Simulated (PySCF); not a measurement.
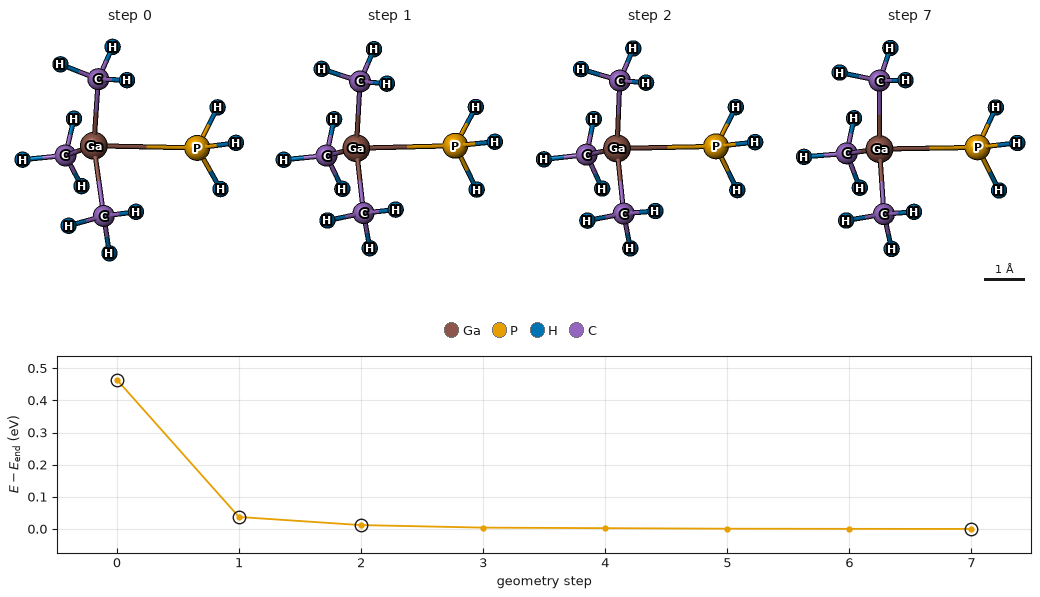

Frames of a relaxation of C3H12GaP, marked on the history of the run. Style: ball-and-stick. Shown at a tilt.

The start comes from GFN2-xTB. Its atoms were then displaced at random by about 0.03 Å.

All numbers below come from PySCF 2.14.0, density-fitted response routines, PBE0-D3(BJ)/def2-SVP geometry optimisation, gas phase. 

Q: Describe the path.

A: The largest move after the best rigid fit is that of an H atom, 0.21 Å. Largest moves by element: H 0.21 Å, Ga 0.17 Å, C 0.10 Å, P 0.03 Å. Near-neighbour distances that change, for instance: C–Ga 2.134 → 1.991 Å, Ga–P 2.767 → 2.629 Å, H–P 1.358 → 1.421 Å, C–H 1.053 → 1.102 Å. Bond angles that change, for instance: C–Ga–C 126.0° → 118.5°, Ga–C–H 105.1° → 112.6°, P–Ga–C 91.2° → 96.9°. Over 7 geometry steps the energy falls by 0.465 eV. From step 0 to 1: an H atom moves most (0.14 Å), energy −0.427 eV. From step 1 to 2: an H atom moves most (0.04 Å), energy −0.025 eV. From step 2 to 7: an H atom moves most (0.10 Å), energy −0.012 eV.

```
step  E − E(0), eV
   0        0.0000
   1       -0.4273
   2       -0.4525
   3       -0.4604
   4       -0.4621
   5       -0.4638
   6       -0.4642
   7       -0.4645
```

Time and hardware: the PBE0-D3(BJ)/def2-SVP geometry optimisation behind this (17 atoms in its input) needed 73 s on one thread of Intel Xeon Platinum 8488C, with a peak memory of 0.6 GiB. The host was shared with other jobs, which can slow a run.
